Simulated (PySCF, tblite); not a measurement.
# C₂H₁₅GeNSi₃: geometry, infrared bands and NMR shifts

Wanted: the infrared bands and NMR shifts of C₂H₁₅GeNSi₃ (`CN[Si@H](C)[GeH2][SiH2][SiH3]`), by calculation.

Computed with tblite 0.8.0 and PySCF 2.14.0, with density-fitted response routines of our own, on a single molecule in the gas phase. Atoms are numbered from 0 throughout.

## (1) Starting geometry

22 atoms, charge 0, multiplicity 1; geometry from: force field or distance geometry start.

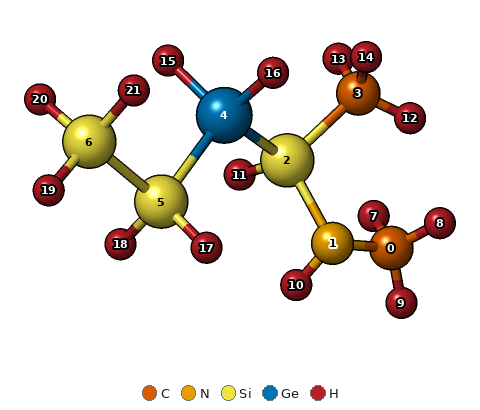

The starting geometry (carbon orange, nitrogen amber, silicon yellow, germanium blue, hydrogen red), atoms numbered.

## (2) Relaxing the molecule with GFN2-xTB

What the job is given:

```
{"job": {"kind": "relax", "xc": "GFN2-xTB", "basis": "xTB"}, "charge": 0, "multiplicity": 1}
C     -3.177400    -1.035000    -0.679600
N     -1.731300    -1.100600    -0.702100
Si    -1.171400     0.013300     0.601200
C     -2.350800     1.484700     0.617800
Ge     0.953500     0.790500     0.275000
Si     2.414200    -0.838200    -0.446100
Si     4.469000     0.077000    -0.326100
H     -3.445000    -0.754600     0.378000
H     -3.510900    -0.236400    -1.386300
H     -3.666600    -2.003100    -0.873900
H     -1.473600    -2.081400    -0.383900
H     -1.261600    -0.726600     1.857500
H     -3.280900     1.299000     0.069300
H     -2.543700     1.810300     1.673200
H     -1.830000     2.328300     0.136100
H      1.495100     1.315900     1.645100
H      0.983000     1.997400    -0.699600
H      2.220100    -1.222600    -1.843700
H      2.278500    -2.001200     0.430500
H      5.498000    -0.830100    -0.827700
H      4.688100     0.364800     1.116500
H      4.433400     1.368000    -1.032600
```

On the command line:

```
$ OMP_NUM_THREADS=1 python probes_run.py task.json out
```

The driver reads the jobs from task.json and runs them one after another.

Standard output:

```text
step      E/eV     max force
  0    -596.71003    1.973
  1    -596.88347    0.952
  2    -596.97880    0.856
  3    -597.05316    0.853
  4    -597.15376    0.827
  5    -597.22579    0.633
  6    -597.29094    0.622
  7    -597.33781    0.522
  8    -597.38138    0.559
  9    -597.42126    0.482
 10    -597.45569    0.356
 11    -597.48281    0.315
 12    -597.50538    0.384
 13    -597.52820    0.295
 14    -597.54983    0.296
 15    -597.56729    0.271
 16    -597.58247    0.347
 17    -597.59546    0.325
 18    -597.60479    0.237
 19    -597.61147    0.354
 20    -597.61803    0.187
 21    -597.62560    0.219
 22    -597.63646    0.252
 23    -597.64476    0.252
 24    -597.65292    0.195
 25    -597.65831    0.177
 26    -597.66181    0.133
 27    -597.66455    0.125
 28    -597.66782    0.131
 29    -597.67110    0.133
 30    -597.67420    0.124
 31    -597.67698    0.119
 32    -597.67953    0.118
 33    -597.68207    0.127
 34    -597.68446    0.126
 35    -597.68640    0.122
 36    -597.68785    0.080
 37    -597.68882    0.060
 38    -597.68946    0.053
 39    -597.69007    0.075
 40    -597.69086    0.086
 41    -597.69192    0.094
 42    -597.69322    0.089
 43    -597.69447    0.073
 44    -597.69552    0.081
 45    -597.69664    0.093
 46    -597.69796    0.099
 47    -597.69935    0.105
 48    -597.70069    0.099
 49    -597.70221    0.086
 50    -597.70417    0.139
 51    -597.70678    0.175
 52    -597.70943    0.206
 53    -597.71180    0.111
 54    -597.71385    0.197
 55    -597.71669    0.223
 56    -597.71940    0.182
 57    -597.72285    0.136
 58    -597.72624    0.130
 59    -597.72822    0.277
 60    -597.73111    0.254
 61    -597.73349    0.135
 62    -597.73613    0.170
 63    -597.73748    0.189
 64    -597.73971    0.178
 65    -597.74197    0.163
 66    -597.74414    0.102
 67    -597.74529    0.224
 68    -597.74632    0.201
 69    -597.74788    0.092
 70    -597.75003    0.096
 71    -597.75139    0.075
 72    -597.75258    0.051
 73    -597.75321    0.058
 74    -597.75365    0.095
 75    -597.75415    0.089
 76    -597.75474    0.085
 77    -597.75522    0.047
 78    -597.75557    0.061
 79    -597.75592    0.090
 80    -597.75624    0.067
 81    -597.75652    0.040
 82    -597.75673    0.031
 83    -597.75694    0.045
 84    -597.75725    0.062
 85    -597.75772    0.073
 86    -597.75830    0.072
 87    -597.75883    0.057
 88    -597.75929    0.055
 89    -597.75984    0.056
 90    -597.76068    0.062
 91    -597.76168    0.063
 92    -597.76246    0.056
 93    -597.76302    0.053
 94    -597.76346    0.046
 95    -597.76388    0.046
 96    -597.76438    0.041
 97    -597.76494    0.036
 98    -597.76523    0.042
 99    -597.76568    0.047
100    -597.76623    0.054
101    -597.76677    0.038
102    -597.76720    0.062
103    -597.76751    0.043
104    -597.76787    0.048
105    -597.76827    0.041
106    -597.76862    0.048
107    -597.76896    0.038
108    -597.76921    0.038
109    -597.76946    0.053
110    -597.76976    0.070
111    -597.77016    0.076
112    -597.77063    0.062
113    -597.77102    0.038
114    -597.77128    0.037
115    -597.77149    0.032
116    -597.77174    0.047
117    -597.77206    0.041
118    -597.77260    0.037
119    -597.77281    0.042
120    -597.77301    0.039
121    -597.77318    0.032
122    -597.77339    0.029
123    -597.77358    0.027
124    -597.77372    0.042
125    -597.77388    0.028
126    -597.77410    0.027
127    -597.77437    0.042
128    -597.77468    0.044
129    -597.77495    0.029
130    -597.77512    0.024
131    -597.77520    0.020
132    -597.77527    0.017
133    -597.77534    0.017
134    -597.77541    0.016
135    -597.77548    0.017
136    -597.77554    0.017
137    -597.77561    0.018
138    -597.77567    0.018
139    -597.77573    0.022
140    -597.77578    0.023
141    -597.77583    0.019
142    -597.77590    0.015
143    -597.77596    0.013
144    -597.77601    0.012
145    -597.77604    0.013
146    -597.77606    0.011
147    -597.77607    0.008
```

The steps of the relaxation: (not every step is listed)

```tsv
step	energy from step 0 (eV)	largest force (eV/Å)
0	0.0000	1.9725
1	-0.1734	0.9522
2	-0.2688	0.8560
3	-0.3431	0.8532
4	-0.4437	0.8269
5	-0.5158	0.6331
6	-0.5809	0.6224
7	-0.6278	0.5218
8	-0.6714	0.5594
21	-0.9156	0.2194
34	-0.9744	0.1261
47	-0.9893	0.1049
60	-1.0211	0.2541
73	-1.0432	0.0583
86	-1.0483	0.0722
99	-1.0557	0.0474
112	-1.0606	0.0623
125	-1.0639	0.0279
138	-1.0656	0.0184
142	-1.0659	0.0154
143	-1.0659	0.0132
144	-1.0660	0.0119
145	-1.0660	0.0127
146	-1.0660	0.0107
147	-1.0660	0.0076
```

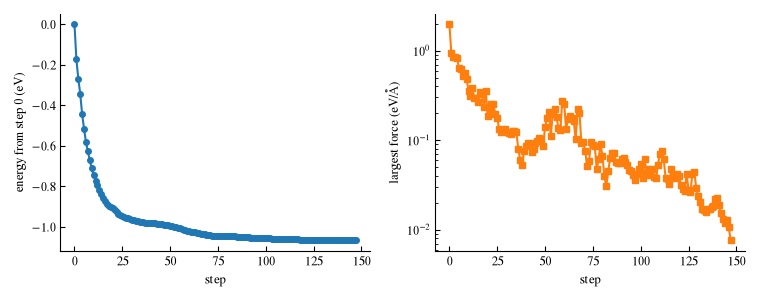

Energy and largest force along the relaxation.

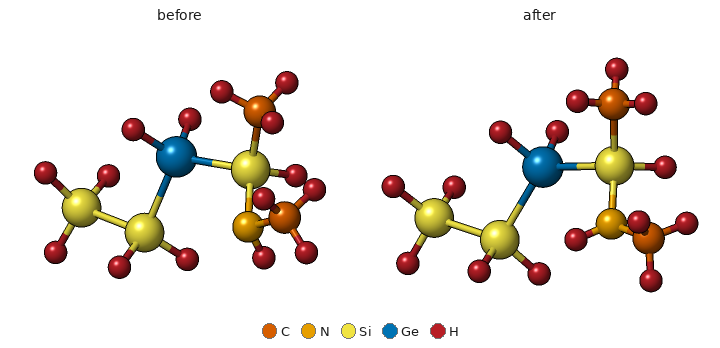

The geometry before (left) and after (right).

Distances of close pairs at the start and the end, largest changes first:

```tsv
bond	before (Å)	after (Å)	change (Å)
N1–Si2	1.804	1.722	-0.081
Si5–Si6	2.253	2.317	+0.064
Si2–Ge4	2.286	2.347	+0.061
N1–H10	1.063	1.009	-0.054
Ge4–Si5	2.304	2.353	+0.049
Ge4–H15	1.564	1.520	-0.045
C0–H7	1.126	1.087	-0.039
C3–H13	1.121	1.087	-0.035
```

The next job starts from the end point, and lists it.

## (3) Infrared spectrum with GFN2-xTB

What the job is given:

```
{"job": {"kind": "ir", "xc": "GFN2-xTB", "basis": "xTB"}, "charge": 0, "multiplicity": 1}
C     -3.184431    -1.458175    -0.641645
N     -1.844115    -0.959150    -0.464744
Si    -1.433758     0.206220     0.735251
C     -2.409477     1.848366     0.663344
Ge     0.864856     0.589415     0.457879
Si     2.492238    -0.860422    -0.427721
Si     4.642932    -0.002107    -0.346987
H     -3.655168    -1.533585     0.335506
H     -3.800388    -0.803340    -1.268547
H     -3.162988    -2.451028    -1.095042
H     -1.332936    -0.950135    -1.334872
H     -1.759024    -0.447406     2.015333
H     -3.480959     1.686904     0.751078
H     -2.108453     2.514148     1.467714
H     -2.229193     2.369780    -0.274559
H      1.381998     1.054733     1.808891
H      1.035513     1.916582    -0.272401
H      2.105084    -1.188147    -1.811539
H      2.393382    -2.148763     0.275208
H      5.655223    -0.915961    -0.886390
H      5.052183     0.309572     1.025807
H      4.767069     1.241886    -1.113196
```

Standard output:

```text
mode    cm-1     km/mol
  1      -8.2      0.48
  2      10.5      0.15
  3      32.2      0.15
  4      35.3      0.02
  5      75.1      2.02
  6      83.5      0.85
  7     104.9      0.10
  8     116.5      2.29
  9     125.6      0.11
 10     141.7      3.79
 11     212.4     23.33
 12     245.1      4.72
 13     249.5      6.83
 14     326.8     11.00
 15     331.5     13.24
 16     389.3     24.78
 17     438.6     31.39
 18     447.1     15.49
 19     466.2     13.90
 20     473.1     38.96
 21     551.7    175.38
 22     570.1   1164.85
 23     613.9      3.41
 24     653.0      0.89
 25     664.0     40.81
 26     685.5     66.50
 27     705.3     46.67
 28     779.3    618.22
 29     787.5     19.09
 30     812.4    166.21
 31     814.7     78.38
 32     819.2    122.39
 33     826.0     53.59
 34     837.4    214.59
 35     915.7    283.62
 36    1062.7     37.60
 37    1109.8      2.85
 38    1156.8     87.72
 39    1359.4     60.78
 40    1364.7     32.84
 41    1422.6      4.89
 42    1480.8      1.16
 43    1482.7      0.89
 44    1495.2      3.42
 45    1504.5      2.41
 46    1803.8    425.61
 47    1881.0    534.89
 48    2139.4    134.59
 49    2146.4    459.79
 50    2167.1    265.36
 51    2222.3    389.64
 52    2227.1    423.86
 53    2229.1    208.44
 54    2903.4     75.17
 55    2972.8     58.83
 56    3014.4     25.68
 57    3025.1     29.20
 58    3032.8     23.99
 59    3034.0     33.67
 60    3433.5     11.87
```

The strongest bands and the atoms that carry them (share of the mass-weighted mode):

```tsv
cm⁻¹	km/mol	atoms
570	1164.8	H17 40 %, H15 23 %, H16 13 %, H11 10 %
779	618.2	H20 24 %, H21 23 %, H19 22 %
916	283.6	H15 48 %, H16 48 %
1804	425.6	H16 71 %, H15 27 %
1881	534.9	H15 71 %, H16 27 %
2146	459.8	H11 81 %, H17 15 %
2222	389.6	H19 90 %
2227	423.9	H21 78 %, H20 12 %
```

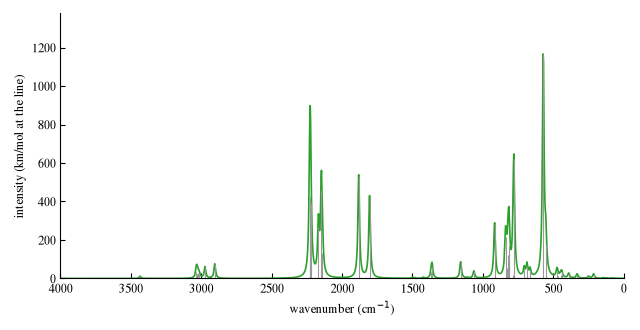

The infrared spectrum from these modes, unscaled. Lines are broadened to a width of 14 cm⁻¹ (Lorentzian).

## (4) Shielding tensors: PBE0/pcSseg-1

The job, as its differences from that of step 3:

```diff
@@ -1,2 +1,2 @@
-{"job": {"kind": "ir", "xc": "GFN2-xTB", "basis": "xTB"}, "charge": 0, "multiplicity": 1}
+{"job": {"kind": "nmr", "xc": "PBE0", "basis": "pcSseg-1"}, "charge": 0, "multiplicity": 1}
 C     -3.184431    -1.458175    -0.641645
```

Method: GIAO PBE0/pcSseg-1 NMR shielding, non-relativistic, gas phase.

Standard output:

```text
coarse grid: 79216 points
cycle   1  E = -3084.3445108965  dE = -4.998e-01  |g| = 9.323e-01  |ddm| = 4.191e+00
cycle   2  E = -3084.3060192528  dE =  3.849e-02  |g| = 9.691e-01  |ddm| = 1.187e+00
cycle   3  E = -3084.4250453345  dE = -1.190e-01  |g| = 1.255e-01  |ddm| = 8.134e-01
cycle   4  E = -3084.4279492909  dE = -2.904e-03  |g| = 4.685e-02  |ddm| = 1.590e-01
cycle   5  E = -3084.4283666579  dE = -4.174e-04  |g| = 9.027e-03  |ddm| = 4.640e-02
cycle   6  E = -3084.4283862047  dE = -1.955e-05  |g| = 1.445e-03  |ddm| = 1.279e-02
cycle   7  E = -3084.4283869432  dE = -7.385e-07  |g| = 3.000e-04  |ddm| = 3.060e-03
final grid: 162808 points
cycle   8  E = -3084.4284131132  dE = -5.929e-08  |g| = 2.867e-04  |ddm| = 2.211e-03
cycle   9  E = -3084.4284131082  dE =  4.990e-09  |g| = 3.301e-04  |ddm| = 8.531e-04
cycle  10  E = -3084.4284131401  dE = -3.191e-08  |g| = 5.383e-05  |ddm| = 4.391e-04
cycle  11  E = -3084.4284131407  dE = -5.903e-10  |g| = 7.422e-06  |ddm| = 5.542e-05
converged SCF energy = -3084.4284131407

GIAO shielding tensors (ppm)
atom      isotropic    diamagn.    paramagn.     s11        s22        s33       span
  0 C      152.705     239.712     -87.008    130.228    140.491    187.395     57.168
  1 N      243.171     327.751     -84.580    213.809    248.086    267.616     53.807
  2 Si     363.779     882.770    -518.991    313.163    362.117    416.058    102.895
  3 C      183.887     255.911     -72.024    173.754    185.573    192.335     18.581
  4 Ge    1751.335    2763.667   -1012.332   1691.197   1748.377   1814.430    123.233
  5 Si     469.893     882.594    -412.701    458.119    469.239    482.322     24.202
  6 Si     461.790     879.511    -417.721    448.173    457.570    479.626     31.453
  7 H       29.218      27.541       1.677     25.412     26.977     35.265      9.852
  8 H       28.743      26.849       1.894     23.193     26.785     36.252     13.060
  9 H       28.713      26.914       1.799     23.092     26.562     36.486     13.394
 10 H       31.751      38.151      -6.401     21.155     33.545     40.552     19.397
 11 H       26.584      31.339      -4.755     23.928     24.579     31.244      7.316
 12 H       30.905      29.413       1.491     26.079     28.779     37.855     11.776
 13 H       31.711      31.271       0.441     27.109     29.681     38.345     11.236
 14 H       31.596      33.069      -1.473     27.443     30.026     37.319      9.876
 15 H       28.799      33.310      -4.512     21.294     24.512     40.589     19.296
 16 H       28.830      34.117      -5.286     21.279     25.131     40.080     18.802
 17 H       28.251      30.693      -2.442     23.491     27.176     34.086     10.594
 18 H       28.171      30.227      -2.056     23.518     26.658     34.338     10.820
 19 H       28.064      27.813       0.251     24.264     25.346     34.584     10.320
 20 H       28.212      28.722      -0.510     24.378     26.604     33.653      9.274
 21 H       28.219      28.902      -0.683     24.438     26.643     33.577      9.139
```

Wall time 2.7 min (1 thread of Intel Xeon at 2.50GHz, shared host); peak memory 1.1 GiB.

Shifts follow as δ = σ(reference) − σ, with reference shieldings (ppm) from runs at the same level and on the same kind of geometry: ¹H TMS 31.72, ¹³C TMS 186.9, ²⁹Si TMS 349.2, ¹⁵N NH3 267.7, ⁷³Ge GeMe4 1331. The references are single molecules in the gas phase, so shifts against H2O, NH3, PH3, H3PO4 or CFCl3 are not on the usual liquid scales and can be off by tens of ppm. Atoms listed in one row are averaged.

```tsv
atoms	environment	σ (ppm)	δ (ppm)
C0	methyl carbon bonded to N	152.7	34.2
C3	methyl carbon bonded to Si	183.9	3.0
H11	hydrogen on a silicon bonded to C, Ge, N	26.58	5.13
H19, H20, H21	hydrogen on a silicon bonded to Si	28.17	3.55
H18	hydrogen on a silicon bonded to Ge, Si	28.17	3.55
H17	hydrogen on a silicon bonded to Ge, Si	28.25	3.47
H15	hydrogen on a germanium bonded to 2 Si	28.80	2.92
H16	hydrogen on a germanium bonded to 2 Si	28.83	2.89
H7, H8, H9	hydrogen on a methyl carbon bonded to N	28.89	2.83
H12, H13, H14	hydrogen on a methyl carbon bonded to Si	31.40	0.31
H10	hydrogen on a nitrogen bonded to C, Si	31.75	-0.03
N1	nitrogen bonded to C, Si, H	243.2	24.6
Si2	silicon bonded to C, Ge, N, H	363.8	-14.6
Si6	silicon bonded to Si, 3 H	461.8	-112.6
Si5	silicon bonded to Ge, Si, 2 H	469.9	-120.7
Ge4	germanium bonded to 2 Si, 2 H	1751	-420
```

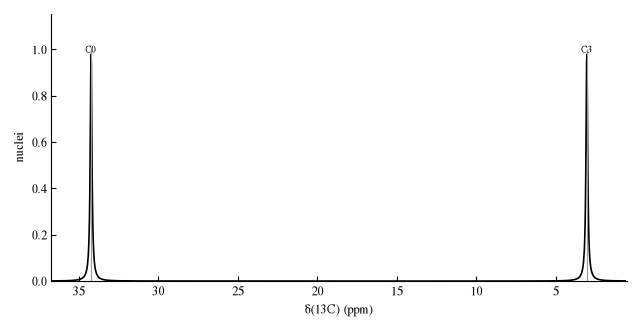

¹³C lines at the computed shifts, without couplings. Lines are broadened to a width of 0.12 ppm (Lorentzian).

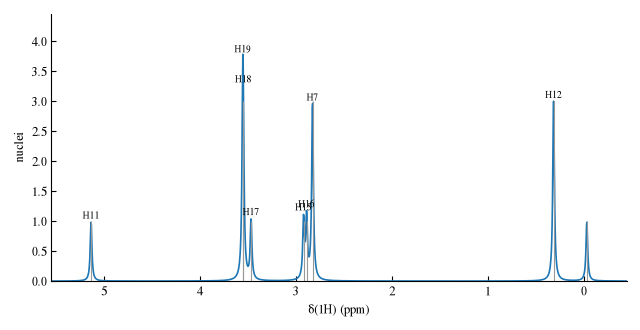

¹H lines at the computed shifts, without couplings. Lines are broadened to a width of 0.02 ppm (Lorentzian).

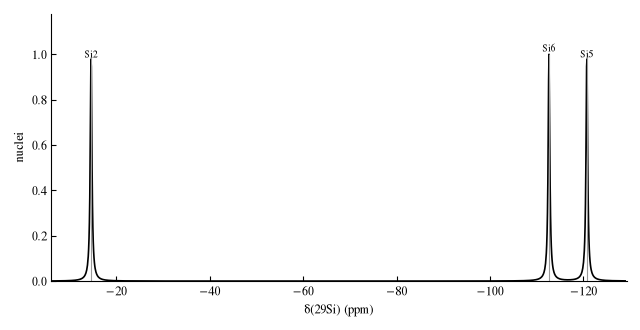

²⁹Si lines at the computed shifts, without couplings. Lines are broadened to a width of 0.42 ppm (Lorentzian).

The run also stored atomic charges by several schemes (e):

```tsv
atoms	Mulliken	IAO	Hirshfeld	ESP fit
C0	-0.09	-0.30	-0.07	-0.20
N1	-0.69	-0.67	-0.25	-0.69
Si2	0.84	0.81	0.32	0.74
C3	-0.63	-0.73	-0.22	-0.62
Ge4	-0.50	0.01	0.12	-0.24
Si5	0.19	0.18	0.15	0.20
Si6	0.22	0.30	0.22	0.26
```

Hirshfeld charges:

C0 -0.07; N1 -0.25; Si2 0.32; C3 -0.22; Ge4 0.12; Si5 0.15; Si6 0.22; H7 0.05; H8 0.03; H9 0.04; H10 0.11; H11 -0.09; H12 0.04; H13 0.04; H14 0.04; H15 -0.08; H16 -0.08; H17 -0.08; H18 -0.08; H19 -0.07; H20 -0.07; H21 -0.07

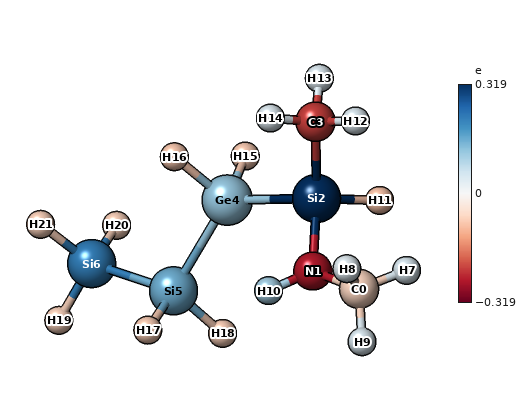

Hirshfeld charges, as colours on the atoms.

Mayer bond orders: C0–N1 0.97, N1–Si2 1.03, Si2–C3 0.91, Si2–Ge4 0.86, Ge4–Si5 0.89, Si5–Si6 0.91.

## (5) What came out

| quantity | value |
| --- | --- |
| strongest single infrared mode (GFN2-xTB) | 570 cm⁻¹, 1165 km/mol |
| zero-point energy (GFN2-xTB) | 95.8 kcal/mol |
| ¹³C shifts against TMS (PBE0/pcSseg-1) | 34.2, 3.0 ppm |
| ¹H shifts against TMS (PBE0/pcSseg-1, means over atoms taken as alike) | 5.13, 3.55, 3.55, 3.47, 2.92, 2.89, 2.83, 0.31, -0.03 ppm |
| ¹⁵N shifts against NH3 (PBE0/pcSseg-1) | 24.6 ppm |
| ²⁹Si shifts against TMS (PBE0/pcSseg-1) | -14.6, -112.6, -120.7 ppm |
| ⁷³Ge shifts against GeMe4 (PBE0/pcSseg-1) | -420 ppm |

Over 147 steps the energy fell by 1.066 eV; of the close pairs, N1–Si2 changed most, 1.804 to 1.722 Å. The lowest mode is slightly imaginary (8i cm⁻¹), a soft motion within the noise of the Hessian, so the minimum is not strictly shown. The strongest single mode, at 570 cm⁻¹, is carried by H17, H15, H16, H11. Unscaled tight-binding wavenumbers are off by several per cent, some by more. Its intensities can rank the bands wrongly. At PBE0/pcSseg-1: The widest tensor belongs to Ge4: span 123 ppm, with a paramagnetic part of -1012 ppm. Spin-orbit coupling is left out, which matters for shieldings and couplings at and beside the heavy atoms.
